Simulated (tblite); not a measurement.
**Run report: C$_{3}$H$_{10}$O$_{3}$Si$_{2}$, geometry relaxation (part 1 of 2)**

- system: C$_{3}$H$_{10}$O$_{3}$Si$_{2}$, SMILES COC(=O)[SiH2]O[SiH2]C
- method: GFN2-xTB geometry optimisation, gas phase (tblite 0.8.0)

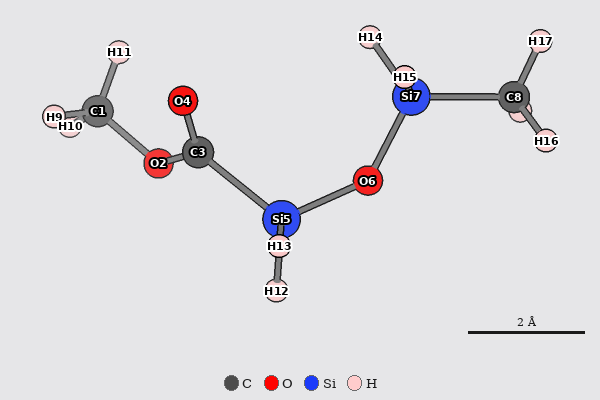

The input geometry (ball-and-stick view, seen at a tilt; atoms are numbered from 1 in the order of the input). Bond lengths as drawn: C–H 1.09 to 1.11 Å, C–O 1.24 to 1.41 Å, C–Si 1.85 to 1.90 Å, H–Si 1.48 to 1.49 Å and O–Si 1.67 Å.

### Input file
```
{"job": {"xc": "GFN2-xTB", "basis": "xTB", "kind": "relax"}, "charge": 0, "multiplicity": 1}
C     -3.695700     0.046200    -0.358700
O     -2.614500    -0.676900     0.189100
C     -1.669000     0.096400     0.822200
O     -1.731800     1.327200     0.910300
Si    -0.168300    -0.783100     1.585800
O      1.223500    -0.663300     0.671800
Si     2.018300     0.514900    -0.196200
C      3.636200    -0.062300    -0.879600
H     -4.244100     0.577500     0.429700
H     -4.388800    -0.667400    -0.823700
H     -3.352500     0.743800    -1.125600
H     -0.450100    -2.235600     1.768500
H      0.126400    -0.260300     2.951900
H      1.135100     0.936400    -1.304000
H      2.245700     1.685600     0.695500
H      4.309500    -0.377900    -0.074900
H      4.124000     0.730400    -1.449600
H      3.487400    -0.925200    -1.555100
```

The first line tells a small driver script what to run in tblite; the rest is the geometry in Å.

Launch command:
```bash
OMP_NUM_THREADS=1 python <driver script> task.json out
```

### Output
```
step      E/eV     max force
  0    -741.95963    2.092
  1    -742.09078    2.087
  2    -742.14582    0.813
  3    -742.16938    0.408
  4    -742.19612    0.385
  5    -742.20993    0.385
  6    -742.23112    0.376
  7    -742.24041    0.210
  8    -742.24621    0.225
  9    -742.25044    0.210
 10    -742.25518    0.236
 11    -742.25992    0.176
 12    -742.26477    0.178
 13    -742.26937    0.162
 14    -742.27362    0.141
 15    -742.27719    0.130
 16    -742.28016    0.120
 17    -742.28280    0.119
 18    -742.28531    0.139
 19    -742.28792    0.134
 20    -742.29066    0.129
 21    -742.29358    0.132
 22    -742.29694    0.133
 23    -742.30062    0.143
 24    -742.30383    0.144
 25    -742.30609    0.114
 26    -742.30792    0.117
 27    -742.30993    0.127
 28    -742.31210    0.130
 29    -742.31385    0.098
 30    -742.31492    0.076
 31    -742.31564    0.064
 32    -742.31629    0.064
 33    -742.31688    0.056
 34    -742.31735    0.044
 35    -742.31777    0.055
 36    -742.31824    0.068
 37    -742.31871    0.057
 38    -742.31905    0.040
 39    -742.31929    0.039
 40    -742.31929    0.039
 41    -742.31942    0.037
 42    -742.31990    0.035
 43    -742.32000    0.043
 44    -742.32025    0.047
 45    -742.32051    0.048
 46    -742.32069    0.035
 47    -742.32089    0.039
 48    -742.32113    0.046
 49    -742.32140    0.043
 50    -742.32170    0.049
 51    -742.32200    0.046
 52    -742.32226    0.032
 53    -742.32247    0.035
 54    -742.32266    0.039
 55    -742.32285    0.038
 56    -742.32305    0.031
 57    -742.32323    0.028
 58    -742.32338    0.027
 59    -742.32352    0.031
 60    -742.32367    0.030
 61    -742.32381    0.025
 62    -742.32395    0.030
 63    -742.32407    0.033
 64    -742.32421    0.031
 65    -742.32437    0.029
 66    -742.32454    0.035
 67    -742.32471    0.034
 68    -742.32487    0.033
 69    -742.32503    0.038
 70    -742.32520    0.035
 71    -742.32539    0.033
 72    -742.32559    0.032
 73    -742.32581    0.037
 74    -742.32605    0.042
 75    -742.32628    0.039
 76    -742.32648    0.033
 77    -742.32664    0.030
 78    -742.32681    0.040
 79    -742.32702    0.048
 80    -742.32723    0.045
 81    -742.32742    0.033
 82    -742.32758    0.034
 83    -742.32773    0.038
 84    -742.32787    0.031
 85    -742.32800    0.028
 86    -742.32809    0.028
 87    -742.32818    0.024
 88    -742.32826    0.030
 89    -742.32836    0.027
 90    -742.32847    0.031
 91    -742.32859    0.035
 92    -742.32875    0.035
 93    -742.32896    0.043
 94    -742.32924    0.037
 95    -742.32945    0.034
 96    -742.32970    0.043
 97    -742.33000    0.051
 98    -742.33038    0.051
 99    -742.33081    0.053
100    -742.33120    0.034
101    -742.33147    0.031
102    -742.33166    0.035
103    -742.33167    0.071
104    -742.33193    0.028
105    -742.33204    0.024
106    -742.33225    0.038
107    -742.33233    0.044
108    -742.33244    0.030
109    -742.33263    0.028
110    -742.33276    0.029
111    -742.33291    0.026
112    -742.33303    0.025
113    -742.33318    0.033
114    -742.33340    0.061
115    -742.33370    0.056
116    -742.33407    0.083
117    -742.33456    0.047
118    -742.33503    0.078
119    -742.33579    0.068
120    -742.33639    0.133
121    -742.33724    0.078
122    -742.33765    0.101
123    -742.33831    0.059
124    -742.33903    0.044
125    -742.33949    0.045
126    -742.33980    0.074
127    -742.34006    0.070
128    -742.34033    0.046
129    -742.34068    0.028
130    -742.34092    0.025
131    -742.34123    0.028
132    -742.34142    0.038
133    -742.34157    0.032
134    -742.34171    0.066
135    -742.34187    0.025
136    -742.34211    0.024
137    -742.34225    0.032
138    -742.34237    0.030
139    -742.34258    0.033
140    -742.34288    0.035
141    -742.34326    0.044
142    -742.34361    0.052
143    -742.34392    0.058
144    -742.34434    0.061
145    -742.34470    0.141
146    -742.34544    0.075
147    -742.34614    0.077
148    -742.34713    0.075
149    -742.34721    0.063
150    -742.34780    0.041
151    -742.34813    0.051
152    -742.34836    0.027
153    -742.34854    0.034
154    -742.34868    0.029
155    -742.34878    0.027
156    -742.34889    0.027
157    -742.34900    0.024
158    -742.34913    0.028
159    -742.34929    0.028
160    -742.34948    0.028
161    -742.34969    0.034
162    -742.34987    0.039
163    -742.35000    0.029
164    -742.35008    0.017
165    -742.35015    0.017
166    -742.35020    0.022
167    -742.35024    0.021
168    -742.35029    0.018
169    -742.35035    0.020
170    -742.35043    0.023
171    -742.35053    0.024
172    -742.35063    0.020
173    -742.35072    0.022
174    -742.35077    0.022
175    -742.35081    0.022
176    -742.35084    0.023
177    -742.35089    0.025
178    -742.35093    0.027
179    -742.35098    0.028
180    -742.35104    0.028
181    -742.35112    0.029
182    -742.35120    0.026
183    -742.35130    0.021
184    -742.35139    0.021
185    -742.35149    0.023
186    -742.35160    0.020
187    -742.35172    0.033
188    -742.35180    0.028
189    -742.35188    0.037
190    -742.35196    0.028
191    -742.35206    0.019
192    -742.35211    0.019
193    -742.35219    0.018
194    -742.35223    0.015
195    -742.35228    0.018
196    -742.35230    0.020
197    -742.35232    0.012
198    -742.35235    0.011
199    -742.35237    0.010
200    -742.35240    0.012
201    -742.35243    0.012
202    -742.35245    0.009
203    -742.35248    0.009
204    -742.35249    0.006
205    -742.35250    0.006
206    -742.35251    0.006
207    -742.35252    0.007
208    -742.35253    0.008
209    -742.35254    0.007
210    -742.35255    0.005
211    -742.35255    0.005
212    -742.35256    0.005
213    -742.35256    0.007
214    -742.35257    0.009
215    -742.35258    0.006
216    -742.35258    0.009
217    -742.35259    0.007
218    -742.35260    0.009
219    -742.35262    0.013
220    -742.35264    0.014
221    -742.35266    0.014
222    -742.35269    0.014
223    -742.35273    0.017
224    -742.35276    0.018
225    -742.35280    0.016
226    -742.35284    0.016
227    -742.35287    0.012
228    -742.35289    0.012
229    -742.35291    0.009
230    -742.35292    0.009
231    -742.35293    0.009
232    -742.35294    0.006
233    -742.35295    0.006
234    -742.35295    0.007
235    -742.35296    0.007
236    -742.35297    0.008
237    -742.35299    0.007
238    -742.35300    0.007
239    -742.35301    0.007
240    -742.35302    0.009
241    -742.35304    0.010
242    -742.35306    0.010
243    -742.35307    0.009
244    -742.35308    0.007
245    -742.35309    0.008
246    -742.35310    0.010
247    -742.35310    0.008
248    -742.35311    0.004
249    -742.35311    0.004
```

### Trajectory as extended XYZ (Å, eV, eV/Å), 12 frames, from step=0 to step=249
```
18
Properties=species:S:1:pos:R:3:forces:R:3 step=0 energy=-741.95963
C    -3.6957    0.0462   -0.3587   -0.6800  -0.1540  -0.2010
O    -2.6145   -0.6769    0.1891    1.1110   1.0590   0.7850
C    -1.6690    0.0964    0.8222   -0.5220   1.3390  -0.4120
O    -1.7318    1.3272    0.9103   -0.3650  -2.0210  -0.4000
Si   -0.1683   -0.7831    1.5858    1.2530  -1.0320   0.3590
O     1.2235   -0.6633    0.6718   -0.9560   0.4850   0.3190
Si    2.0183    0.5149   -0.1962   -1.1890   0.7500   0.5630
C     3.6362   -0.0623   -0.8796    0.7380  -0.9310  -0.3680
H    -4.2441    0.5775    0.4297    0.2160   0.0890  -0.1290
H    -4.3888   -0.6674   -0.8237    0.3100  -0.0090   0.1370
H    -3.3525    0.7438   -1.1256    0.0380   0.1090   0.1450
H    -0.4501   -2.2356    1.7685    0.1460   0.4410  -0.3690
H     0.1264   -0.2603    2.9519   -0.1270   0.1120  -0.5950
H     1.1351    0.9364   -1.3040    0.0420  -0.1370   0.1580
H     2.2457    1.6856    0.6955   -0.0910  -0.3620  -0.1440
H     4.3095   -0.3779   -0.0749   -0.0560   0.0480  -0.3240
H     4.1240    0.7304   -1.4496   -0.1090  -0.1960   0.1560
H     3.4874   -0.9252   -1.5551    0.2410   0.4120   0.3190
18
Properties=species:S:1:pos:R:3:forces:R:3 step=22 energy=-742.29694
C    -3.6468    0.0193   -0.3229    0.0220  -0.0250  -0.0180
O    -2.5310   -0.6295    0.2854   -0.0320   0.0150   0.0320
C    -1.6091    0.1640    0.8473   -0.1070  -0.0680  -0.0400
O    -1.7170    1.3672    0.8517    0.0960   0.0470   0.0190
Si   -0.1286   -0.8157    1.5802   -0.0350   0.0240  -0.0810
O     1.1561   -0.5394    0.6382   -0.0270   0.1170  -0.0060
Si    1.9373    0.6251   -0.2183    0.0380   0.0540   0.0020
C     3.5654   -0.1291   -0.8320   -0.0260   0.0060   0.0010
H    -4.2161    0.5838    0.4213    0.0490  -0.0850  -0.0130
H    -4.2547   -0.7692   -0.7637    0.0270   0.0760   0.0310
H    -3.2948    0.7172   -1.0859   -0.0310  -0.0260  -0.0210
H    -0.3409   -2.2478    1.4619   -0.0390  -0.0350   0.0250
H     0.0982   -0.2573    2.9086    0.0620  -0.0460   0.0420
H     1.0701    1.0042   -1.3418    0.0520  -0.0120   0.0960
H     2.1873    1.7283    0.7150   -0.0220  -0.0150  -0.0950
H     4.2000   -0.4416   -0.0042   -0.0530  -0.0110  -0.0910
H     4.1120    0.6172   -1.4043   -0.0030  -0.0820   0.0280
H     3.4040   -0.9904   -1.4791    0.0300   0.0680   0.0890
18
Properties=species:S:1:pos:R:3:forces:R:3 step=45 energy=-742.32051
C    -3.6407    0.0004   -0.3123    0.0090   0.0080   0.0000
O    -2.5382   -0.6303    0.3337   -0.0180   0.0020   0.0000
C    -1.6015    0.1698    0.8581   -0.0150   0.0090  -0.0180
O    -1.6703    1.3754    0.8099   -0.0050  -0.0480   0.0040
Si   -0.1198   -0.8218    1.5654   -0.0060   0.0110   0.0100
O     1.1486   -0.4087    0.6586   -0.0010   0.0020   0.0090
Si    1.9435    0.7134   -0.2343    0.0020   0.0030   0.0040
C     3.5295   -0.1509   -0.8044    0.0100   0.0060  -0.0020
H    -4.2254    0.5674    0.4155   -0.0030  -0.0110  -0.0240
H    -4.2382   -0.7933   -0.7546    0.0090   0.0100   0.0320
H    -3.2790    0.6840   -1.0833   -0.0100   0.0090   0.0120
H    -0.3348   -2.2472    1.3572    0.0120   0.0130  -0.0160
H     0.1446   -0.3997    2.9374   -0.0180  -0.0060   0.0070
H     1.0836    1.0748   -1.3620    0.0030   0.0000  -0.0050
H     2.2085    1.8542    0.6410    0.0150   0.0010  -0.0140
H     4.1229   -0.4841    0.0429    0.0030  -0.0100  -0.0180
H     4.1429    0.5244   -1.3926    0.0060  -0.0050  -0.0010
H     3.3150   -1.0215   -1.4189    0.0070   0.0070   0.0180
18
Properties=species:S:1:pos:R:3:forces:R:3 step=67 energy=-742.32471
C    -3.6721   -0.0021   -0.3002    0.0010  -0.0050   0.0080
O    -2.5660   -0.6417    0.3293    0.0170  -0.0130   0.0100
C    -1.6198    0.1554    0.8405    0.0110  -0.0010   0.0130
O    -1.6921    1.3609    0.7968    0.0030   0.0010  -0.0080
Si   -0.1267   -0.8164    1.5550    0.0120   0.0140  -0.0110
O     1.1654   -0.3322    0.7195    0.0100   0.0020  -0.0060
Si    1.9787    0.7311   -0.2266   -0.0110   0.0010  -0.0050
C     3.5494   -0.1624   -0.8001   -0.0180   0.0100   0.0090
H    -4.2486    0.5629    0.4342   -0.0050   0.0080   0.0180
H    -4.2777   -0.7921   -0.7354   -0.0050  -0.0050  -0.0130
H    -3.3154    0.6857   -1.0691   -0.0140   0.0010  -0.0140
H    -0.2897   -2.2410    1.2938   -0.0020   0.0190  -0.0100
H     0.0767   -0.4363    2.9500   -0.0110  -0.0070  -0.0030
H     1.1153    1.0606   -1.3629    0.0080   0.0090   0.0130
H     2.2818    1.8993    0.6004   -0.0100  -0.0220  -0.0060
H     4.1521   -0.4980    0.0394   -0.0040   0.0090  -0.0050
H     4.1586    0.5072   -1.3998    0.0160  -0.0300   0.0040
H     3.3213   -1.0346   -1.4074    0.0000   0.0090   0.0080
```

Cost: the GFN2-xTB geometry optimisation behind this (18 atoms in its input) took 2.3 s of wall time on one thread of Intel Xeon at 2.8 GHz. The host was shared with other jobs.
